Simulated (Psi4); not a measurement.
**Run report: Si₂H₆F₂, interaction calculation (part 1 of 2)**

The run: interaction calculation of Si₂H₆F₂, SMILES F[SiH3].F[SiH3]. Method and program: CCSD(T)/STO-3G, RHF (Psi4 1.11).

The geometry comes from this level: GFN2-xTB.

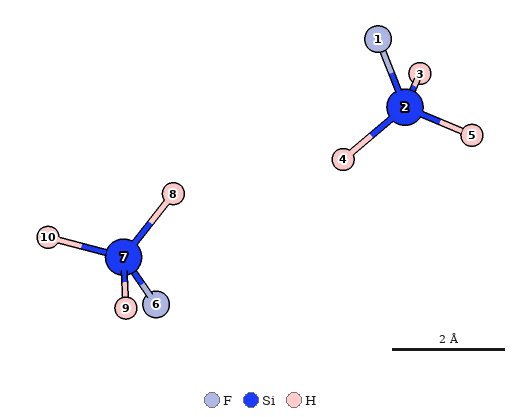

Figure 1. The structure (ball-and-stick view, seen at a tilt; atoms are numbered from 1 in the order of the input). Bond lengths as drawn: F–Si 1.61 Å and H–Si 1.45 Å.

The input (calc.dat)
```
memory 1600 MB

molecule {
  0 1
  F     -2.122160     1.736890    -0.290290
  Si    -0.959350     1.862480    -1.395450
  H     -1.661660     1.907010    -2.668680
  H     -0.136050     0.679570    -1.217670
  H     -0.281040     3.109290    -1.076040
  --
  0 1
  F      2.257250    -2.574980     0.662810
  Si     1.485470    -2.773660     2.060100
  H      0.455750    -1.748510     2.071680
  H      2.507620    -2.590570     3.078920
  H      0.965530    -4.131310     2.010090
  symmetry c1
  no_reorient
  no_com
}

set {
  basis STO-3G
  freeze_core true
  cc_type df
  scf_type df
}

e_tot, wfn = energy('ccsd(t)', bsse_type='cp', return_wfn=True)
print_variables()
```

Hardware: 1 thread of AMD EPYC (Zen 3), 24 GiB of memory available, shared host.

Run as:
```bash
psi4 calc.dat calc.out -n 1
```

What the program printed
```
Psi4 1.11 release

  //>>>>>>>>>>>>>>>>>>>>>>>>>>>>>>>>>>>//
  //   ManyBody Setup: N-Body Levels 2 //
  //<<<<<<<<<<<<<<<<<<<<<<<<<<<<<<<<<<<//

    Model chemistry "(auto)" (§A):          3
        Number of 1-body computations:      2 (nocp: 0, cp: 2, vmfc_compute: 0)
        Number of 2-body computations:      1 (nocp: 0, cp: 1, vmfc_compute: 0)

    -----------------------------------------------------------------------
                               Psi4 1.11 release

    h
    h
    h

    -----------------------------------------------------------------------

    Memory:     1.5 GiB
    Threads:    1
                ecpint, einsums, f̶o̶r̶t̶e̶, gauxc, gcp, g̶d̶m̶a̶, geometric, g̶p̶u̶_̶d̶f̶c̶c̶,
                i̶n̶t̶e̶g̶r̶a̶t̶o̶r̶x̶x̶, i̶p̶i̶, libefp, m̶d̶i̶, m̶p̶2̶d̶, m̶r̶c̶c̶, ooo,
                o̶p̶e̶n̶f̶e̶r̶m̶i̶o̶n̶p̶s̶i̶4̶, pcmsolver, p̶s̶i̶4̶f̶o̶c̶k̶c̶i̶, p̶s̶i̶x̶a̶s̶,
                p̶y̶e̶i̶n̶s̶u̶m̶s̶, r̶e̶s̶p̶, s̶i̶m̶i̶n̶t̶, s̶n̶s̶m̶p̶2̶,
                v̶2̶r̶d̶m̶_̶c̶a̶s̶s̶c̶f̶

    For method 'CCSD(T)', SCF Algorithm Type (re)set to DISK_DF.

   => Loading Basis Set <=

    Name: STO-3G
    Role: ORBITAL
    Keyword: BASIS

         ---------------------------------------------------------
                                   SCF
                              RHF Reference
                        1 Threads,   1525 MiB Core
         ---------------------------------------------------------

  ==> Geometry <==

    Molecular point group: c1
    Full point group: C1

    Geometry (in Bohr), charge = 0, multiplicity = 1:

       Center              X                  Y                   Z               Mass
    ------------   -----------------  -----------------  -----------------  -----------------
      Gh(F)          -4.010301194402     3.282246410046    -0.548568596959    18.998403162730
      Gh(SI)         -1.812908758458     3.519577114143    -2.637018321770    27.976926534650
      Gh(H)          -3.140082313628     3.603726618509    -5.043074316487     1.007825032230
      Gh(H)          -0.257097239368     1.284201183077    -2.301062811186     1.007825032230
      Gh(H)          -0.531088630299     5.875706544625    -2.033420900038     1.007825032230
         F            4.265584296690    -4.866006978531     1.252529373215    18.998403162730
         SI           2.807131467584    -5.241457765137     3.893024791056    27.976926534650
         H            0.861242681677    -3.304205027624     3.914907819589     1.007825032230
         H            4.738715026721    -4.895467808827     5.818315562195     1.007825032230
         H            1.824587265913    -7.807044439365     3.798519587522     1.007825032230

  Running in c1 symmetry.

  Rotational constants: A =      0.23978  B =      0.01749  C =      0.01651 [cm^-1]
  Rotational constants: A =   7188.40802  B =    524.21956  C =    495.02100 [MHz]
  Nuclear repulsion =   63.265617979012298

  Charge       = 0
  Multiplicity = 1
  Electrons    = 26
  Nalpha       = 13
  Nbeta        = 13

  ==> Algorithm <==

  SCF Algorithm Type is DISK_DF.
  DIIS enabled.
  MOM disabled.
  Fractional occupation disabled.
  Guess Type is SAD.
  Energy threshold   = 1.00e-08
  Density threshold  = 1.00e-08
  Integral threshold = 1.00e-12

  ==> Primary Basis <==

  Basis Set: STO-3G
    Blend: STO-3G
    Number of shells: 22
    Number of basis functions: 34
    Number of Cartesian functions: 34
    Spherical Harmonics?: true
    Max angular momentum: 1

   => Loading Basis Set <=

    Name: (STO-3G AUX)
    Role: JKFIT
    Keyword: DF_BASIS_SCF

  ==> Integral Setup <==

  ==> DiskDFJK: Density-Fitted J/K Matrices <==

    J tasked:                  Yes
    K tasked:                  Yes
    wK tasked:                  No
    Integrals threads:           1
    Memory [MiB]:             1144
    Algorithm:                Core
    Integral Cache:           SAVE
    Schwarz Cutoff:          1E-12
    Fitting Condition:       1E-10

   => Auxiliary Basis Set <=

  Basis Set: (STO-3G AUX)
    Blend: DEF2-UNIVERSAL-JKFIT
    Number of shells: 162
    Number of basis functions: 518
    Number of Cartesian functions: 616
    Spherical Harmonics?: true
    Max angular momentum: 4

  Minimum eigenvalue in the overlap matrix is 2.9726890927E-01.
  Reciprocal condition number of the overlap matrix is 1.5646708925E-01.
    Using symmetric orthogonalization.

  ==> Pre-Iterations <==

  SCF Guess: Superposition of Atomic Densities via on-the-fly atomic UHF (no occupation information).

   -------------------------
    Irrep   Nso     Nmo
   -------------------------
     A         34      34
   -------------------------
    Total      34      34
   -------------------------

  ==> Iterations <==

                           Total Energy        Delta E     RMS |[F,P]|

   @DF-RHF iter SAD:  -383.83678245107433   -3.83837e+02   0.00000e+00
   @DF-RHF iter   1:  -385.34275603538379   -1.50597e+00   6.02346e-03 ADIIS/DIIS
   @DF-RHF iter   2:  -385.38499308974195   -4.22371e-02   1.12651e-03 ADIIS/DIIS
   @DF-RHF iter   3:  -385.38633182682236   -1.33874e-03   3.57814e-04 ADIIS/DIIS
   @DF-RHF iter   4:  -385.38655619068942   -2.24364e-04   3.62193e-05 DIIS
   @DF-RHF iter   5:  -385.38655831328543   -2.12260e-06   4.03095e-06 DIIS
   @DF-RHF iter   6:  -385.38655833206457   -1.87791e-08   4.34947e-07 DIIS
   @DF-RHF iter   7:  -385.38655833227665   -2.12083e-10   2.81007e-08 DIIS
   @DF-RHF iter   8:  -385.38655833227733   -6.82121e-13   2.12093e-09 DIIS
  Energy and wave function converged.

  ==> Post-Iterations <==

    Orbital Energies [Eh]
    ---------------------

    Doubly Occupied:

       1A    -68.017938     2A    -25.805634     3A     -5.999449
       4A     -4.025612     5A     -4.024395     6A     -4.024391
       7A     -1.418717     8A     -0.689026     9A     -0.496492
      10A     -0.495482    11A     -0.439267    12A     -0.380989
      13A     -0.380187

    Virtual:

      14A      0.253705    15A      0.468334    16A      0.541474
      17A      0.582512    18A      0.587474    19A      0.603147
      20A      0.603468    21A      0.642151    22A      1.227416
      23A      1.308300    24A      1.312592    25A      1.316498
      26A      3.299394    27A      3.299895    28A      3.554554
      29A      4.385373    30A     12.494429    31A     12.566249
      32A     12.570551    33A     39.600905    34A    101.639611

    Final Occupation by Irrep:
              A
    DOCC [    13 ]
    NA   [    13 ]
    NB   [    13 ]

  @DF-RHF Final Energy:  -385.38655833227733

   => Energetics <=

    Nuclear Repulsion Energy =             63.2656179790122977
    One-Electron Energy =                -664.9091958398917086
    Two-Electron Energy =                 216.2570195286020578
    Total Energy =                       -385.3865583322773318

Computation Completed

Properties will be evaluated at   0.000000,   0.000000,   0.000000 [a0]

Properties computed using the SCF density matrix

 Multipole Moments:

 ------------------------------------------------------------------------------------
     Multipole            Electronic (a.u.)      Nuclear  (a.u.)        Total (a.u.)
 ------------------------------------------------------------------------------------

 L = 1.  Multiply by 2.5417464519 to convert [e a0] to [Debye]
 Dipole X            :        -85.3907651           85.1146442           -0.2761209
 Dipole Y            :        133.1178995         -133.1811888           -0.0632893
 Dipole Z            :        -78.8217295           79.3068544            0.4851249
 Magnitude           :                                                    0.5617780

 ------------------------------------------------------------------------------------

	total time  =          0 seconds =       0.00 minutes
  Constructing Basis Sets for FNOCC...

   => Loading Basis Set <=

    Name: (STO-3G AUX)
    Role: JKFIT
    Keyword: DF_BASIS_SCF

   => Loading Basis Set <=

    Name: (STO-3G AUX)
    Role: RIFIT
    Keyword: DF_BASIS_CC

        *******************************************************
        *                                                     *
        *                       DF-CCSD                       *
        *                 Density-fitted CCSD                 *
        *                                                     *
        *                                                     *
        *******************************************************

  ==> 3-index integrals <==

 => Primary Basis Set <=

  Basis Set: STO-3G
    Blend: STO-3G
    Number of shells: 22
    Number of basis functions: 34
    Number of Cartesian functions: 34
    Spherical Harmonics?: true
    Max angular momentum: 1

 => Auxiliary Basis Set <=

  Basis Set: (STO-3G AUX)
    Blend: DEF2-SVP-RI
    Number of shells: 108
    Number of basis functions: 304
    Number of Cartesian functions: 346
    Spherical Harmonics?: true
    Max angular momentum: 3

  DFTensor Memory: Qso construction needs 0.006 GiB; user supplied 1.416 GiB.
    Number of auxiliary functions:         304

  ==> Memory <==

        Total memory available:              1.490 [GiB]
        CCSD memory requirements:            0.007 [GiB]
            3-index integrals:               0.002 [GiB]
            CCSD intermediates:              0.005 [GiB]
        (T) algorithm:                       0.000 [GiB] (low-memory)

  ==> Input parameters <==

        Freeze core orbitals?                 yes
        Use frozen natural orbitals?           no
        r_convergence:                  1.000e-07
        e_convergence:                  1.000e-06
        Number of DIIS vectors:                 8
        Number of frozen core orbitals:         6
        Number of active occupied orbitals:     7
        Number of active virtual orbitals:     21
        Number of frozen virtual orbitals:      0

  Begin singles and doubles coupled cluster iterations

   Iter  DIIS          Energy       d(Energy)          |d(T)|     time
      0   0 1   -0.0542105884   -0.0542105884    0.1553496413        0
      1   1 1   -0.0676701824   -0.0134595940    0.0528858578        0
      2   2 1   -0.0731419489   -0.0054717665    0.0186832244        0
      3   3 1   -0.0758694923   -0.0027275434    0.0071179983        0
      4   4 1   -0.0758969599   -0.0000274676    0.0009305647        0
      5   5 1   -0.0759041271   -0.0000071672    0.0003483825        0
      6   6 1   -0.0759070060   -0.0000028789    0.0000922566        0
      7   7 1   -0.0759071095   -0.0000001035    0.0000171031        0
      8   8 1   -0.0759071799   -0.0000000704    0.0000050829        0
      9   8 2   -0.0759072224   -0.0000000425    0.0000012237        0
     10   8 3   -0.0759072228   -0.0000000004    0.0000003248        0
     11   8 4   -0.0759072225    0.0000000003    0.0000000839        0

  CCSD iterations converged!

        T1 diagnostic:                        0.008378454229
        D1 diagnostic:                        0.020513399157

        OS MP2 correlation energy:           -0.050503910079
        SS MP2 correlation energy:           -0.003706678305
        MP2 correlation energy:              -0.054210588384
      * MP2 total energy:                  -385.440768920662

        OS CCSD correlation energy:          -0.072098173067
        SS CCSD correlation energy:          -0.003809049438
        CCSD correlation energy:             -0.075907222505
      * CCSD total energy:                 -385.462465554783

  Total time for CCSD iterations:       0.26 s (user)
                                        0.08 s (system)
                                           0 s (total)

  Time per iteration:                   0.02 s (user)
                                        0.01 s (system)
                                        0.00 s (total)

	total time  =          0 seconds =       0.00 minutes
```

The Psi4 run behind this (10 atoms in its input) lasted 6.6 s of wall time on one thread of AMD EPYC 7B13 (Zen 3). The machine was shared with other jobs.
